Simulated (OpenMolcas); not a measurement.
**Si$_{2}$: excited-state calculation (part 1 of 2)**

System: Si$_{2}$ (disilicon), multiplicity 3, SMILES [Si]=[Si].
Method: FCI/STO-3G, ROHF (OpenMolcas 26.06).

The geometry comes from this level: GFN2-xTB.

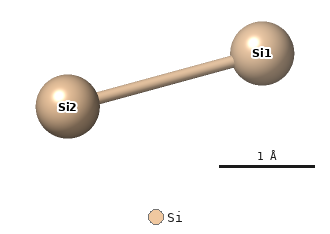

**Figure 1.** The input geometry (ball-and-stick view, seen at an oblique angle; atoms are numbered from 1 in the order of the input).

The input
```
* Si2 full CI
&GATEWAY
BASLIB
$CurrDir
COORD
2
angstrom
Si       0.000000       0.000000       0.000000
Si       0.000000       0.000000       2.174210
BASIS
STO-3G
GROUP
NoSym
&SEWARD
&RASSCF
FILEORB
$CurrDir/step1.RasOrb
SPIN
3
NACTEL
8 0 0
INACTIVE
10
RAS2
8
CIROOT
4 4 1
ORBLISTING
Nothing
ORBAPPEAR
Compact
CIONLY
&RASSI
NROFJOBIPHS
1 all
```

Run as:
```bash
export MOLCAS_MEM=1860
pymolcas step3.input > step3.log
```

Output
```
--- Start Module: gateway ---

                                              &GATEWAY

                       available to each process: 1.9 GB of memory, 1 thread

 Basis Set     1 Label: SI.STO-3G
 Basis set is read from library:.
 basistype.tbl is not found

++    Symmetry information:
      ---------------------

                    Character Table for C1

                             E
                    a        1  x, y, xy, Rz, z, xz, Ry, yz, Rx, I
--

++    Basis set information:
      ----------------------

      Basis set label: SI.STO-3G.........

      Electronic valence basis set:
      ------------------
      Associated Effective Charge  14.000000 au
      Associated Actual Charge     14.000000 au
      Nuclear Model: Point charge

      Shell  nPrim  nBasis  Cartesian Spherical Contaminant
         s       9       3        X
         p       6       2        X
--

++    Molecular structure info:
      -------------------------

                    ************************************************
                    **** Cartesian Coordinates / bohr, angstrom ****
                    ************************************************

     Center  Label                x              y              z                     x              y              z
        1      SI1              0.000000       0.000000       0.000000              0.000000       0.000000       0.000000
        2      SI2              0.000000       0.000000       4.108661              0.000000       0.000000       2.174210
--

            Nuclear Potential Energy             47.70410092 au

--- Stop Module: gateway /rc=_RC_ALL_IS_WELL_ ---

--- Start Module: seward ---

                                              &SEWARD

                       available to each process: 1.9 GB of memory, 1 thread

               SEWARD will generate:
                  Multipole Moment integrals up to order  2
                  Kinetic Energy integrals
                  Nuclear Attraction integrals (point charge)
                  One-Electron Hamiltonian integrals
                  Velocity integrals
                  Orbital angular momentum around (  0.0000   0.0000   2.0543 )
                  Velocity quadrupole around (  0.0000   0.0000   2.0543 )
                  Two-Electron Repulsion integrals

                   Integrals are discarded if absolute value <: 1.00E-14
                   Integral cutoff threshold is set to       <: 1.00E-16

            Nuclear Potential Energy             47.70410092 au

      Basis set specifications :
      Symmetry species         a
      Basis functions           18

--- Stop Module: seward /rc=_RC_ALL_IS_WELL_ ---

--- Start Module: rasscf ---

                                              &RASSCF

                       available to each process: 1.9 GB of memory, 1 thread

      Header of the ONEINT file:
      --------------------------

      OrdInt status: non-squared

      Cartesian coordinates in angstrom:
      -----------------------------------------------------
      No.  Label        X            Y            Z
      -----------------------------------------------------
       1   SI1        0.00000000   0.00000000   0.00000000
       2   SI2        0.00000000   0.00000000   2.17421000
      -----------------------------------------------------
      Nuclear repulsion energy =   47.70410092

++    Wave function specifications:
      -----------------------------

      Number of closed shell electrons          20
      Number of electrons in active shells       8
      Max number of holes in RAS1 space          0
      Max nr of electrons in RAS3 space          0
      Number of inactive orbitals               10
      Number of active orbitals                  8
      Number of secondary orbitals               0
      Spin quantum number                      1.0
      State symmetry                             1
--

++    Orbital specifications:
      -----------------------

      Symmetry species                           1
                                                 a
      Frozen orbitals                            0
      Inactive orbitals                         10
      Active orbitals                            8
      RAS1 orbitals                              0
      RAS2 orbitals                              8
      RAS3 orbitals                              0
      Secondary orbitals                         0
      Deleted orbitals                           0
      Number of basis functions                 18
--

++    CI expansion specifications:
      ----------------------------

      Number of CSFs                          2352
      Number of determinants                  3136
      Number of root(s) required                 4
      Root chosen for geometry opt.              4
      CI roots used                              1     2     3     4
      weights                                0.250 0.250 0.250 0.250
      highest root included in the CI            4
      max. size of the explicit Hamiltonian    200
--

++    Optimization specifications:
      ----------------------------

      RASSCF algorithm: Conventional
      Maximum number of macro iterations       200
      Maximum number of SX iterations          100
      Threshold for RASSCF energy            1.000E-08
      Threshold for max MO rotation          1.000E-01
      Threshold for max BLB element          1.000E-04
      Level shift parameter                  5.000E-01
      Make Quasi-Newton update
--

      The MO-coefficients are taken from the file:
      step1.RasOrb
      Title: RASSCF canonical orbitals for CASPT2

      Total molecular charge    0.00

      ************************************************************************************************************************
      *                                            Wave function control section                                             *
      ************************************************************************************************************************

                                         CASCI only, no orbital optimization will be done.
                                         -------------------------------------------------

          iter iter root      energy       change     param      element    value   shift minimum  type update hh:mm:ss
 Nr of preliminary CI iterations:  13
        1   1    0    0  -571.07569623    0.00E+00   0.00E+00    7  18 1  1.20E-02*  0.00   0.00    SX    NO    0:00:00

      ************************************************************************************************************************
                                                      Wave function printout:
                       occupation of active orbitals, and spin coupling of open shells (u,d: Spin up or down)
      ************************************************************************************************************************

      Note: transformation to natural orbitals
      has been made, which may change the order of the CSFs.

      printout of CI-coefficients larger than  0.05 for root  1
      energy=    -571.098361
      conf/sym  11111111     Coeff  Weight
             5  22u2u000   0.90939 0.82699
            11  2u2200u0   0.13386 0.01792
            29  2u2duu00   0.11187 0.01251
            50  2ud2u00u   0.06008 0.00361
            82  22uu0du0   0.14866 0.02210
            84  22uu0ud0   0.07952 0.00632
           174  22u0u200   0.23468 0.05508
           202  2u2002u0  -0.07236 0.00524
           256  220uud0u   0.05881 0.00346
           510  20u2u200  -0.05404 0.00292
           516  20u2u020  -0.07085 0.00502
           535  udu220u0   0.07164 0.00513

      printout of CI-coefficients larger than  0.05 for root  2
      energy=    -571.098361
      conf/sym  11111111     Coeff  Weight
            77  22uu2000   0.90939 0.82699
            85  22uu0020  -0.23468 0.05508
            97  2u2ud0u0   0.11651 0.01358
           179  22u0uud0  -0.16667 0.02778
           197  2u202u00   0.13386 0.01792
           205  2u200u20   0.07236 0.00524
           260  220uu0du  -0.05881 0.00346
           278  2udu200u   0.06008 0.00361
           533  udu22u00   0.07164 0.00513
          1229  20uu2200  -0.07085 0.00502
          1234  20uu2020  -0.05404 0.00292

      printout of CI-coefficients larger than  0.05 for root  3
      energy=    -571.092849
      conf/sym  11111111     Coeff  Weight
             1  222uu000   0.94596 0.89484
            19  22200uu0   0.18473 0.03412
            28  22ud00uu  -0.05643 0.00318
            47  2ud2uu00   0.05557 0.00309
            65  ud22uu00  -0.07220 0.00521
            91  22uu00ud  -0.08529 0.00727
           183  22u0du0u  -0.05643 0.00318
           191  22u0uu0d  -0.08529 0.00727
           266  220uu002  -0.06602 0.00436
           271  2udu20u0  -0.05557 0.00309
           318  202uu200  -0.06865 0.00471
           324  202uu020  -0.06865 0.00471
           343  ud2u20u0   0.07220 0.00521

      printout of CI-coefficients larger than  0.05 for root  4
      energy=    -571.013213
      conf/sym  11111111     Coeff  Weight
             7  22u200u0   0.55510 0.30813
             9  2u22u000   0.38090 0.14509
            15  u22200u0  -0.07109 0.00505
            23  22uduu00   0.33642 0.11318
            31  2u2d0uu0  -0.11897 0.01415
            35  u22duu00  -0.06080 0.00370
            78  22uudu00   0.29087 0.08461
            79  22uuud00   0.45938 0.21103
            98  2u2u0du0   0.05327 0.00284
           100  2u2u0ud0   0.10138 0.01028
           178  22u002u0  -0.15775 0.02488
           198  2u20u200   0.15920 0.02535
           511  20u220u0   0.05879 0.00346

      Natural orbitals and occupation numbers for root  1
      sym 1:   1.979906   1.922119   1.027602   1.812014   0.947183   0.193825   0.086518   0.030833

      Natural orbitals and occupation numbers for root  2
      sym 1:   1.979906   1.922119   1.027602   0.947183   1.812014   0.086518   0.193825   0.030833

      Natural orbitals and occupation numbers for root  3
      sym 1:   1.976601   1.956490   1.950198   0.960639   0.960639   0.075918   0.075918   0.043598

      Natural orbitals and occupation numbers for root  4
      sym 1:   1.973602   1.758665   1.194654   1.421119   0.633444   0.578289   0.407967   0.032261

      ************************************************************************************************************************
      *                                                    Final results                                                     *
      ************************************************************************************************************************

++    Final optimization conditions:
      ------------------------------

      Average CI energy                            -571.07569623
      RASSCF energy for state  4                   -571.01321325
      Super-CI energy                                 0.00000000
      RASSCF energy change                            0.00000000
      Max change in MO coefficients               0.000E+00
      Max non-diagonal density matrix element     0.000E+00
      Maximum BLB matrix element                  1.202E-02
      (orbital pair   7,  18 in symmetry   1)
      Norm of electronic gradient            1.980E-02
--

      Final state energy(ies):
      ------------------------

::    RASSCF root number  1 Total energy:   -571.09836139
::    RASSCF root number  2 Total energy:   -571.09836139
::    RASSCF root number  3 Total energy:   -571.09284890
::    RASSCF root number  4 Total energy:   -571.01321325
      Von Neumann Entropy (Root   1) =  1.81792

      Mulliken population analysis for root number:  1
      -----------------------------------------------

++    Molecular charges:
      ------------------

      Mulliken charges per centre
      ---------------------------

                SI1     SI2
      Total   14.0000 14.0000

      N-E     -0.0000 -0.0000

      Total electronic charge=   28.000000

      Total            charge=   -0.000000
--

      Expectation values of various properties for root number:  1
      -----------------------------------------------------------

++    Molecular properties:
      ---------------------
```

The OpenMolcas run behind this (2 atoms in its input) took 2.8 s (wall time) on one thread of Arm Neoverse V1. The host was shared with other jobs, which can slow a run.
